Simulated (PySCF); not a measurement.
# Run report: C2H2F2, geometry relaxation

System: C2H2F2.
Method: PBE0/pcSseg-1 tight geometry optimisation and Hessian, gas phase (PySCF 2.14.0).

Some settings of this run were made unusual or wrong on purpose.

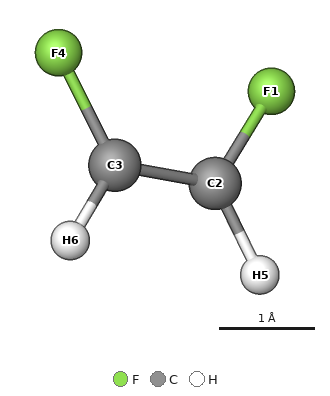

**Figure 1.** The starting structure (ball-and-stick view, seen at an oblique angle; atoms are numbered from 1 in the order of the input). Bond lengths as drawn: C–C 1.32 Å, C–F 1.33 Å and C–H 1.08 Å.

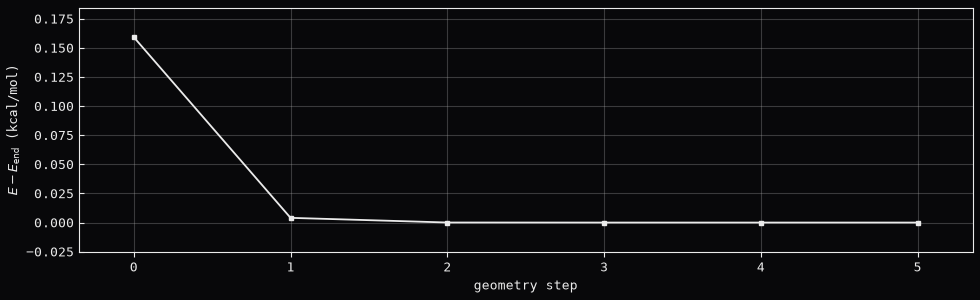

**Figure 2.** Progress of the relaxation, step by step (steps are counted from 0).

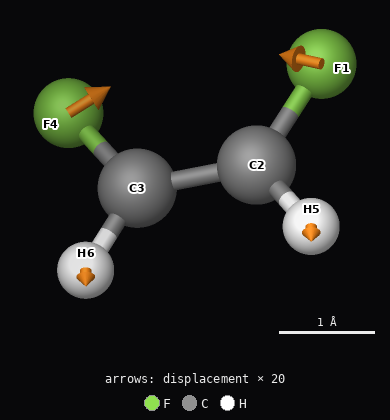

**Figure 3.** The starting structure with the displacements as orange arrows, magnified 20 times (ball-and-stick view, seen at a tilt). The two geometries are laid on each other by the best rigid fit. The largest moves after the best rigid fit, 0.026 Å, are those of F1 and F4. By element the largest moves are F 0.026 Å, H 0.010 Å, C 0.002 Å. Distances before and after: C2–H5 1.079 → 1.086 Å. Over 5 geometry steps the energy falls by 0.16 kcal/mol. The largest force component goes from 0.28 to 0.00062 eV/Å. (Atoms are counted from 1 in the order of the input.)

The input and output of the run follow.

The input
```
{"job": {"xc": "PBE0", "basis": "pcSseg-1", "grid": 2, "temperatures": [298.15, 700], "conv": 1e-05, "kind": "geom"}, "charge": 0, "multiplicity": 1}
F      1.424672     1.001652    -0.165236
C      0.661045    -0.079887     0.004168
C     -0.659746    -0.053054    -0.001115
F     -1.377872     1.058157    -0.177402
H      1.230609    -0.984740     0.147252
H     -1.266217    -0.934167     0.137852
```

The first line tells a small driver script what to run in PySCF; the rest is the geometry in Å.

Command:
```bash
OMP_NUM_THREADS=1 python <driver script> task.json out
```

The program's output
```
step   0  E = -7530.5948191 eV  max force = 0.27579
step   1  E = -7530.6015483 eV  max force = 0.07260
step   2  E = -7530.6017221 eV  max force = 0.00764
step   3  E = -7530.6017240 eV  max force = 0.00147
step   4  E = -7530.6017240 eV  max force = 0.00147
step   5  E = -7530.6017240 eV  max force = 0.00062
harmonic wavenumbers (cm-1): 233.3 519.9 786.9 791.1 876.8 1043.2 1180.6 1289.9 1412.8 1800.5 3246.7 3259.0
```

Trajectory as extended XYZ (Å, eV, eV/Å), 6 frames, from step=0 to step=5
```
6
Properties=species:S:1:pos:R:3:forces:R:3 step=0 energy=-7530.59482
F     1.4247    1.0017   -0.1652   -0.1754   0.0238  -0.0060
C     0.6610   -0.0799    0.0042    0.1058   0.2563  -0.0380
C    -0.6597   -0.0531   -0.0011   -0.0968   0.2537  -0.0401
F    -1.3779    1.0582   -0.1774    0.1810   0.0177  -0.0023
H     1.2306   -0.9847    0.1473    0.0323  -0.2758   0.0442
H    -1.2662   -0.9342    0.1379   -0.0469  -0.2758   0.0422
6
Properties=species:S:1:pos:R:3:forces:R:3 step=1 energy=-7530.60155
F     1.3982    1.0152   -0.1678    0.0223  -0.0158   0.0021
C     0.6618   -0.0815    0.0046   -0.0706  -0.0046   0.0006
C    -0.6606   -0.0549   -0.0007    0.0726  -0.0034   0.0015
F    -1.3505    1.0707   -0.1791   -0.0246  -0.0148   0.0013
H     1.2292   -0.9959    0.1493    0.0174   0.0190  -0.0026
H    -1.2655   -0.9457    0.1392   -0.0172   0.0197  -0.0029
6
Properties=species:S:1:pos:R:3:forces:R:3 step=2 energy=-7530.60172
F     1.4014    1.0133   -0.1675    0.0008   0.0027  -0.0008
C     0.6614   -0.0811    0.0046    0.0069  -0.0072   0.0013
C    -0.6602   -0.0545   -0.0007   -0.0076  -0.0076   0.0010
F    -1.3540    1.0689   -0.1788   -0.0001   0.0033  -0.0011
H     1.2305   -0.9945    0.1490   -0.0041   0.0042  -0.0001
H    -1.2667   -0.9441    0.1390    0.0042   0.0046  -0.0003
6
Properties=species:S:1:pos:R:3:forces:R:3 step=3 energy=-7530.60172
F     1.4013    1.0134   -0.1675   -0.0002  -0.0008  -0.0003
C     0.6614   -0.0813    0.0046   -0.0003   0.0011  -0.0001
C    -0.6602   -0.0546   -0.0007    0.0005   0.0015  -0.0002
F    -1.3538    1.0690   -0.1788    0.0004  -0.0004  -0.0006
H     1.2304   -0.9944    0.1490    0.0002  -0.0008   0.0007
H    -1.2666   -0.9441    0.1390   -0.0006  -0.0005   0.0004
6
Properties=species:S:1:pos:R:3:forces:R:3 step=4 energy=-7530.60172
F     1.4013    1.0134   -0.1675   -0.0002  -0.0008  -0.0003
C     0.6614   -0.0813    0.0046   -0.0003   0.0011  -0.0001
C    -0.6602   -0.0546   -0.0007    0.0005   0.0015  -0.0002
F    -1.3538    1.0690   -0.1788    0.0004  -0.0004  -0.0006
H     1.2304   -0.9944    0.1490    0.0002  -0.0008   0.0007
H    -1.2666   -0.9441    0.1390   -0.0006  -0.0005   0.0004
6
Properties=species:S:1:pos:R:3:forces:R:3 step=5 energy=-7530.60172
F     1.4013    1.0134   -0.1675    0.0002  -0.0003  -0.0004
C     0.6614   -0.0812    0.0046    0.0000  -0.0001   0.0001
C    -0.6602   -0.0546   -0.0007    0.0000   0.0001   0.0000
F    -1.3538    1.0690   -0.1788    0.0002   0.0001  -0.0006
H     1.2304   -0.9944    0.1490   -0.0002  -0.0001   0.0006
H    -1.2666   -0.9441    0.1390   -0.0001   0.0003   0.0003
```

What the run reported

| quantity | value |
| --- | --- |
| outcome | converged |
| wavenumbers, lowest and highest | 233 and 3259 cm⁻¹ |
| hardware | 1 CPU thread, shared host |
| wall time | 89 s |
| peak memory | 0.43 GiB |

Diagnosis

Some settings of this run were drawn to be unusual or wrong; see conv = 1e-05 and grid = 2. It converged; results that depend on the unusual settings are not reference values.

Hardware: one thread of Intel Xeon Platinum 8488C. The machine was shared with other jobs.
